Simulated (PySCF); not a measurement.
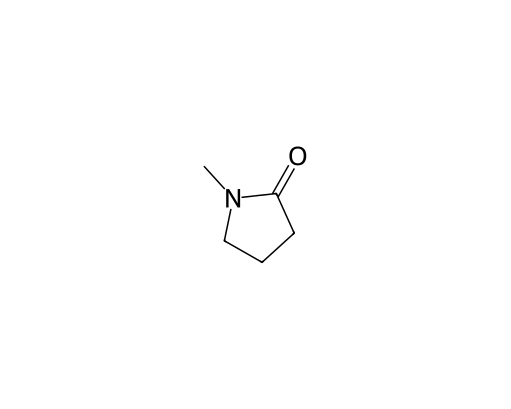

(Drawn from a calculation with PySCF.)

2D structure.

Question: Write the SMILES.

Answer: CN1CCCC1=O

Question: Give the formula, hydrogens included.

Answer: C5H9NO.

Question: An optimisation with GFN2-xTB gave a structure of which point group?

Answer: C1.

Time and hardware: the TDDFT CAM-B3LYP/def2-SVPD run behind this (16 atoms in its input) took 38 s of wall time on one thread (processor not recorded).
